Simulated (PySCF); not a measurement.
# C4H7F3OSi: a tour of settings

Which settings matter for C4H7F3OSi (`C=C[SiH2]OCC(F)(F)F`)?

The runs use PySCF 2.14.0, with density-fitted response routines of our own; the level of theory stands in each step. All values are computed, except where a source is named. Atoms count from 0, in the outputs and in this text.

## 1. The molecule as given

16 atoms, charge 0, multiplicity 1; geometry from: GFN2-xTB.

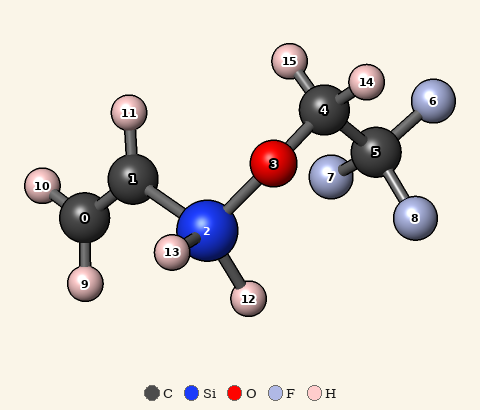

The starting geometry (carbon dark grey, silicon blue, oxygen red, fluorine light blue, hydrogen pink), atoms numbered.

## 2. Excited states and response: revPBE/3-21G

Job settings and geometry (Å):

```
{"job": {"kind": "uv", "xc": "revPBE", "basis": "3-21G", "nstates": 12, "ntriplets": 5, "tda": true, "grid": 4, "scf": {"damp": 0.1}}, "charge": 0, "multiplicity": 1}
C      2.818040     0.258962     0.999190
C      1.793405     0.434327     0.178013
Si     0.696782    -0.940980    -0.501626
O     -0.689874    -0.312431    -1.125519
C     -1.620015     0.522394    -0.555320
C     -2.121105     0.009282     0.791005
F     -3.165446     0.733718     1.222862
F     -1.183284     0.087241     1.745320
F     -2.521671    -1.263064     0.743202
H      3.090156    -0.720364     1.356528
H      3.427418     1.076347     1.353609
H      1.577465     1.447786    -0.147714
H      0.417508    -1.922109     0.546464
H      1.173229    -1.524126    -1.747655
H     -2.486662     0.594044    -1.223272
H     -1.213546     1.527918    -0.379015
```

With the program's defaults for keys left out, this is: TDA revPBE/3-21G, vertical, gas phase, core orbitals frozen in the response.

The run is started by

```console
OMP_NUM_THREADS=1 python probes_run.py task.json out
```

This one command runs all jobs of the session in turn.

Log, shortened:

```text
damping 0.10 in the first 6 cycles
final grid: 368080 points
cycle   1  E = -815.9576361251  dE =  9.066e-01  |g| = 1.108e+00  |ddm| = 3.924e+00
cycle   2  E = -815.5904869170  dE =  3.671e-01  |g| = 1.831e+00  |ddm| = 2.898e+00
cycle   3  E = -815.0849607581  dE =  5.055e-01  |g| = 2.506e+00  |ddm| = 3.716e+00
cycle   4  E = -810.1530074545  dE =  4.932e+00  |g| = 4.617e+00  |ddm| = 7.827e+00
cycle   5  E = -794.0880017103  dE =  1.607e+01  |g| = 7.939e+00  |ddm| = 1.341e+01
cycle   6  E = -650.6343359136  dE =  1.435e+02  |g| = 1.082e+01  |ddm| = 6.453e+01
cycle   7  E = -627.4186174352  dE =  2.322e+01  |g| = 1.308e+01  |ddm| = 6.557e+01
cycle   8  E = -782.3655122216  dE = -1.549e+02  |g| = 5.882e+00  |ddm| = 2.494e+01
cycle   9  E = -785.6582853504  dE = -3.293e+00  |g| = 7.122e+00  |ddm| = 2.506e+01
cycle  10  E = -808.1856025266  dE = -2.253e+01  |g| = 4.785e+00  |ddm| = 1.795e+01
[... 7 cycles left out ...]
cycle  18  E = -816.1903272996  dE = -1.120e-01  |g| = 1.356e-01  |ddm| = 7.583e-01
cycle  19  E = -816.1915013418  dE = -1.174e-03  |g| = 1.084e-01  |ddm| = 2.253e-01
cycle  20  E = -816.1938279034  dE = -2.327e-03  |g| = 4.792e-02  |ddm| = 1.378e-01
cycle  21  E = -816.1944458815  dE = -6.180e-04  |g| = 1.344e-02  |ddm| = 5.343e-02
cycle  22  E = -816.1944795312  dE = -3.365e-05  |g| = 4.192e-03  |ddm| = 1.579e-02
cycle  23  E = -816.1944831765  dE = -3.645e-06  |g| = 1.064e-03  |ddm| = 5.174e-03
cycle  24  E = -816.1944834236  dE = -2.470e-07  |g| = 3.001e-04  |ddm| = 1.518e-03
cycle  25  E = -816.1944834415  dE = -1.791e-08  |g| = 6.842e-05  |ddm| = 3.716e-04
cycle  26  E = -816.1944834423  dE = -7.963e-10  |g| = 3.688e-05  |ddm| = 9.170e-05
cycle  27  E = -816.1944834426  dE = -3.142e-10  |g| = 9.474e-06  |ddm| = 4.661e-05
converged SCF energy = -816.1944834426

Static polarisability (au): isotropic 60.653, principal 46.796 57.637 77.528

Singlet excitations
state   eV       nm        f      main configurations
  1   5.3676    231.0   0.00221   H->L 0.98
  2   5.7681    214.9   0.01017   H-1->L 0.85, H-2->L 0.13
  3   6.9604    178.1   0.00124   H->L+1 0.95
  4   7.1378    173.7   0.07930   H-1->L+1 0.38, H-2->L+1 0.34, H-2->L 0.20
  5   7.2047    172.1   0.00410   H-3->L 0.96
  6   7.3432    168.8   0.01579   H-1->L+1 0.55, H-2->L+1 0.41
  7   7.6283    162.5   0.01445   H-4->L 0.94
  8   7.7123    160.8   0.05569   H-5->L 0.78, H-2->L+1 0.08
  9   8.0463    154.1   0.00445   H-6->L 0.98
 10   8.1753    151.7   0.03721   H-7->L 0.91
 11   8.2875    149.6   0.05071   H->L+2 0.91
 12   8.4293    147.1   0.05092   H-8->L 0.84

Triplet excitations (Tamm-Dancoff, eV): 4.5576 5.1907 5.5512 6.6409 6.7968
```

It took 48 s on 1 thread of Arm Neoverse V1, shared host.

Frontier orbitals and where they lie:

| orbital | eV | atoms |
| --- | --- | --- |
| HOMO−3 | -8.05 | C1 21 %, Si2 20 %, O3 12 % |
| HOMO−2 | -6.80 | C0 39 %, C1 38 %, O3 15 % |
| HOMO−1 | -6.65 | O3 45 %, C1 12 %, H13 10 % |
| HOMO | -6.31 | O3 59 %, H12 10 %, C1 9 % |
| LUMO | -1.04 | C0 47 %, C1 36 %, Si2 8 % |
| LUMO+1 | 0.51 | Si2 56 %, O3 12 %, C1 9 % |
| LUMO+2 | 1.82 | Si2 32 %, C1 21 %, H15 14 % |

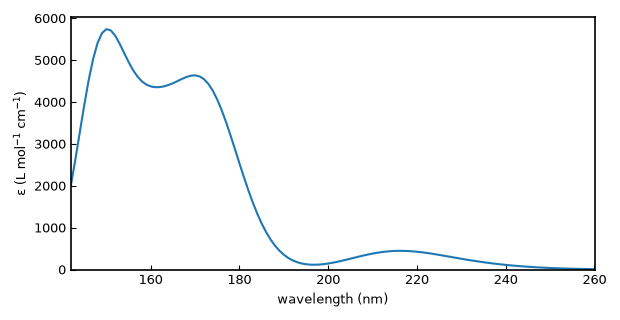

Absorption spectrum: each of the 12 states is a Gaussian band of 0.4 eV half-width at 1/e. Beyond the last state computed it falls off for lack of states.

Ground-state properties from the same run:

```csv
property,computed
dipole moment (D),1.62
polarisability (Å³),8.99
HOMO–LUMO gap (eV),5.27
−ε(HOMO) (eV),6.31
```

## 3. TDDFT and polarisability: PBE/ANO-RCC-VDZP in methanol

Settings changed since step 2:

```diff
@@ -1,2 +1,2 @@
-{"job": {"kind": "uv", "xc": "revPBE", "basis": "3-21G", "nstates": 12, "ntriplets": 5, "tda": true, "grid": 4, "scf": {"damp": 0.1}}, "charge": 0, "multiplicity": 1}
+{"job": {"kind": "uv", "xc": "PBE", "basis": "ANO-RCC-VDZP", "solvent": "methanol", "nstates": 25, "ntriplets": 2, "tda": true}, "charge": 0, "multiplicity": 1}
 C      2.818040     0.258962     0.999190
```

Method: TDA PBE/ANO-RCC-VDZP, vertical, IEF-PCM methanol (non-equilibrium linear response), core orbitals frozen in the response.

Log:

```text
coarse grid: 14656 points
cycle   1  E = -819.9780924749  dE =  1.243e+00  |g| = 1.125e+00  |ddm| = 5.444e+00
cycle   2  E = -819.2541518077  dE =  7.239e-01  |g| = 2.284e+00  |ddm| = 2.624e+00
cycle   3  E = -820.2111782578  dE = -9.570e-01  |g| = 2.174e-01  |ddm| = 1.917e+00
cycle   4  E = -820.2198697998  dE = -8.692e-03  |g| = 1.051e-01  |ddm| = 2.970e-01
cycle   5  E = -820.2219971511  dE = -2.127e-03  |g| = 2.945e-02  |ddm| = 1.011e-01
cycle   6  E = -820.2221538411  dE = -1.567e-04  |g| = 9.635e-03  |ddm| = 3.142e-02
cycle   7  E = -820.2221751400  dE = -2.130e-05  |g| = 3.394e-03  |ddm| = 1.110e-02
cycle   8  E = -820.2221780354  dE = -2.895e-06  |g| = 7.434e-04  |ddm| = 3.905e-03
final grid: 140384 points
cycle   9  E = -820.2298262294  dE = -3.833e-05  |g| = 1.562e-02  |ddm| = 4.982e-02
cycle  10  E = -820.2296978554  dE =  1.284e-04  |g| = 2.983e-02  |ddm| = 3.648e-02
cycle  11  E = -820.2298757754  dE = -1.779e-04  |g| = 3.226e-03  |ddm| = 2.475e-02
cycle  12  E = -820.2298780812  dE = -2.306e-06  |g| = 6.511e-04  |ddm| = 3.513e-03
cycle  13  E = -820.2298781614  dE = -8.024e-08  |g| = 2.881e-04  |ddm| = 7.584e-04
cycle  14  E = -820.2298781810  dE = -1.964e-08  |g| = 6.402e-05  |ddm| = 3.305e-04
cycle  15  E = -820.2298781819  dE = -9.022e-10  |g| = 2.434e-05  |ddm| = 7.475e-05
converged SCF energy = -820.2298781819

Static polarisability (au): isotropic 94.297, principal 78.879 91.087 112.926

Singlet excitations
state   eV       nm        f      main configurations
  1   5.5871    221.9   0.00290   H-1->L 0.60, H->L 0.36
  2   6.0356    205.4   0.01979   H-2->L 0.78, H-1->L 0.13
  3   6.4855    191.2   0.04330   H->L+1 0.73, H->L 0.09
  4   6.6922    185.3   0.02244   H-1->L+1 0.74, H->L+1 0.14
  5   6.7961    182.4   0.01484   H->L+2 0.76, H-3->L 0.22
  6   6.8013    182.3   0.00192   H-3->L 0.68, H->L+2 0.22
  7   6.9595    178.2   0.01394   H-1->L+2 0.98
  8   7.2090    172.0   0.02229   H-2->L+1 0.93
  9   7.2851    170.2   0.19478   H-4->L 0.48, H->L 0.17
 10   7.4436    166.6   0.01733   H-2->L+2 0.98
 11   7.5454    164.3   0.01872   H->L+3 0.96
 12   7.6918    161.2   0.02085   H-1->L+3 0.97
 13   7.7483    160.0   0.01880   H->L+4 0.97
 14   7.8753    157.4   0.10049   H-3->L+1 0.65, H-1->L+4 0.16, H-4->L 0.09
 15   7.9312    156.3   0.01669   H-1->L+4 0.81, H-3->L+1 0.13
 16   8.0261    154.5   0.08473   H-4->L 0.20, H->L+5 0.19, H-3->L+1 0.15
 17   8.1193    152.7   0.05659   H->L+5 0.53, H-3->L+2 0.23, H-2->L+3 0.09
 18   8.1446    152.2   0.03192   H-3->L+2 0.68, H-2->L+3 0.16
 19   8.1811    151.5   0.04200   H-2->L+3 0.69, H->L+5 0.16
 20   8.2793    149.8   0.03691   H->L+6 0.66, H-1->L+5 0.24
 21   8.3424    148.6   0.00910   H-1->L+5 0.41, H-1->L+6 0.23, H-6->L 0.18
 22   8.3697    148.1   0.00569   H-6->L 0.69, H-5->L 0.09, H-1->L+6 0.09
 23   8.4001    147.6   0.00215   H-5->L 0.58, H-2->L+4 0.29
 24   8.4170    147.3   0.01243   H-2->L+4 0.67, H-5->L 0.22
 25   8.5325    145.3   0.09031   H-1->L+6 0.59, H-1->L+5 0.12

Triplet excitations (Tamm-Dancoff, eV): 4.3848 5.2658
```

Wall time 34 s (1 thread of Arm Neoverse V1, shared host); peak memory 0.77 GiB.

This run: HOMO -6.73 eV, LUMO -1.38 eV; lowest singlet 5.59 eV.

## 4. Nuclear shieldings: CAM-B3LYP/pcSseg-0

Settings changed since step 3:

```diff
@@ -1,2 +1,2 @@
-{"job": {"kind": "uv", "xc": "PBE", "basis": "ANO-RCC-VDZP", "solvent": "methanol", "nstates": 25, "ntriplets": 2, "tda": true}, "charge": 0, "multiplicity": 1}
+{"job": {"kind": "nmr", "xc": "CAM-B3LYP", "basis": "pcSseg-0", "pop": true}, "charge": 0, "multiplicity": 1}
 C      2.818040     0.258962     0.999190
```

Method: GIAO CAM-B3LYP/pcSseg-0 NMR shielding, non-relativistic, gas phase.

Log:

```text
coarse grid: 14656 points
cycle   1  E = -818.9997455438  dE =  1.456e+00  |g| = 1.081e+00  |ddm| = 4.010e+00
cycle   2  E = -818.9071010428  dE =  9.264e-02  |g| = 1.408e+00  |ddm| = 2.245e+00
cycle   3  E = -819.2359487089  dE = -3.288e-01  |g| = 4.978e-02  |ddm| = 1.202e+00
cycle   4  E = -819.2363824156  dE = -4.337e-04  |g| = 3.271e-02  |ddm| = 9.558e-02
cycle   5  E = -819.2365988518  dE = -2.164e-04  |g| = 8.566e-03  |ddm| = 3.764e-02
cycle   6  E = -819.2366105584  dE = -1.171e-05  |g| = 1.648e-03  |ddm| = 9.023e-03
cycle   7  E = -819.2366111636  dE = -6.052e-07  |g| = 4.927e-04  |ddm| = 2.473e-03
final grid: 140384 points
cycle   8  E = -819.1583602075  dE = -1.718e-05  |g| = 2.344e-03  |ddm| = 1.462e-02
cycle   9  E = -819.1583608214  dE = -6.139e-07  |g| = 1.917e-03  |ddm| = 4.455e-03
cycle  10  E = -819.1583616227  dE = -8.013e-07  |g| = 2.605e-04  |ddm| = 1.750e-03
cycle  11  E = -819.1583616338  dE = -1.111e-08  |g| = 1.294e-04  |ddm| = 3.254e-04
cycle  12  E = -819.1583616373  dE = -3.503e-09  |g| = 2.322e-05  |ddm| = 1.595e-04
cycle  13  E = -819.1583616375  dE = -1.396e-10  |g| = 6.221e-06  |ddm| = 3.062e-05
converged SCF energy = -819.1583616375

GIAO shielding tensors (ppm)
atom      isotropic    diamagn.    paramagn.     s11        s22        s33       span
  0 C       44.252     255.859    -211.607    -94.756     46.128    181.385    276.141
  1 C       52.107     269.252    -217.145    -73.111     45.152    184.279    257.390
  2 Si     377.580     878.216    -500.636    323.503    352.076    457.160    133.657
  3 O      372.210     406.881     -34.670    293.432    387.394    435.806    142.374
  4 C      123.883     240.227    -116.344    102.163    115.276    154.210     52.047
  5 C       43.812     248.327    -204.515     38.904     43.283     49.250     10.345
  6 F      270.672     469.595    -198.923    182.281    286.406    343.329    161.048
  7 F      266.756     481.397    -214.641    179.230    288.581    332.457    153.227
  8 F      269.169     475.463    -206.294    176.816    295.369    335.322    158.506
  9 H       27.124      30.987      -3.862     23.025     27.460     30.888      7.863
 10 H       26.467      28.938      -2.470     22.819     26.663     29.920      7.101
 11 H       26.995      33.552      -6.558     24.392     26.419     30.173      5.781
 12 H       27.554      30.388      -2.833     23.557     27.502     31.604      8.047
 13 H       27.466      30.060      -2.593     22.390     26.092     33.917     11.527
 14 H       28.041      27.714       0.327     22.749     27.992     33.381     10.632
 15 H       28.743      28.327       0.416     24.358     28.765     33.106      8.749
```

Run time: 15 s. Hardware: 1 thread of Arm Neoverse V1, shared host; peak memory 0.6 GiB.

The references, computed at this level on geometries of the same kind, shield at (ppm): 1H TMS 33.32, 13C TMS 194.4, 29Si TMS 339.3, 19F CFCl3 187.4, 17O H2O 343.6. Their shielding less the atom's gives the shift. The references are single molecules in the gas phase, so shifts against H2O, NH3, PH3, H3PO4 or CFCl3 are not on the usual liquid scales and can be off by tens of ppm. Atoms listed in one row are averaged.

```csv
atoms,environment,σ (ppm),δ (ppm)
C5,CF3 carbon,43.8,150.5
C0,terminal =CH2 carbon,44.3,150.1
C1,alkene CH,52.1,142.2
C4,sp3 CH2 bonded to O,123.9,70.5
H10,hydrogen on a terminal =CH2 carbon,26.47,6.85
H11,hydrogen on an alkene CH,26.99,6.32
H9,hydrogen on a terminal =CH2 carbon,27.12,6.19
"H12, H13","hydrogen on a silicon bonded to C, O",27.51,5.81
"H14, H15",hydrogen on an sp3 CH2 bonded to O,28.39,4.93
Si2,"silicon bonded to C, O, 2 H",377.6,-38.3
O3,"oxygen bonded to C, Si",372.2,-28.6
"F6, F7, F8",fluorine of a CF3 group,268.9,-81.5
```

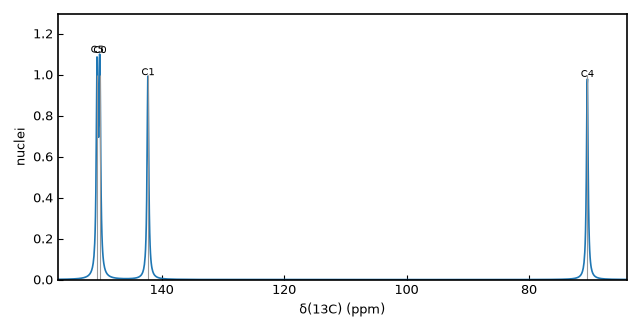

13C lines at the computed shifts, without couplings. Lines are broadened to a width of 0.32 ppm (Lorentzian).

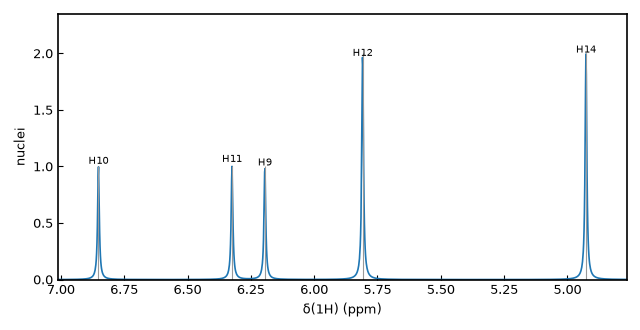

1H lines at the computed shifts, without couplings. Lines are broadened to a width of 0.01 ppm (Lorentzian).

Charges from the same density, by scheme (e):

```
     atoms  Mulliken    IAO  Hirshfeld  ESP fit
        C0     -0.31  -0.25      -0.07    -0.35
        C1     -0.76  -0.43      -0.14    -0.38
       Si2      1.19   0.89       0.42     0.87
        O3     -0.86  -0.59      -0.24    -0.51
        C4     -0.06  -0.10       0.00    -0.21
        C5      0.87   0.72       0.26     0.88
F6, F7, F8     -0.32  -0.26      -0.09    -0.27
```

Mulliken charges:

C0 -0.31; C1 -0.76; Si2 1.19; O3 -0.86; C4 -0.06; C5 0.87; F6 -0.32; F7 -0.31; F8 -0.31; H9 0.19; H10 0.20; H11 0.21; H12 -0.10; H13 -0.10; H14 0.24; H15 0.23

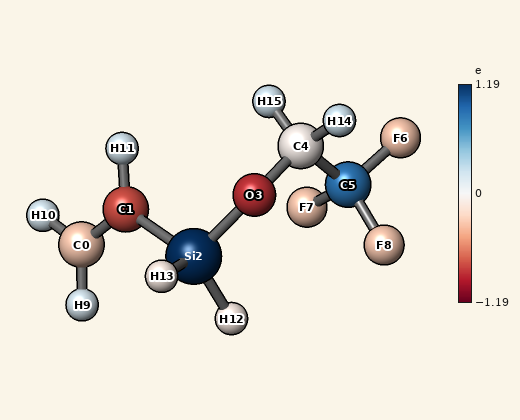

Mulliken charges, as colours on the atoms.

Mayer bond orders: C0–C1 1.98, C1–Si2 0.68, Si2–O3 0.66, O3–C4 0.82, C4–C5 0.94, C5–F6 0.92, C5–F7 0.90, C5–F8 0.93.

[end of part 1 of 2]
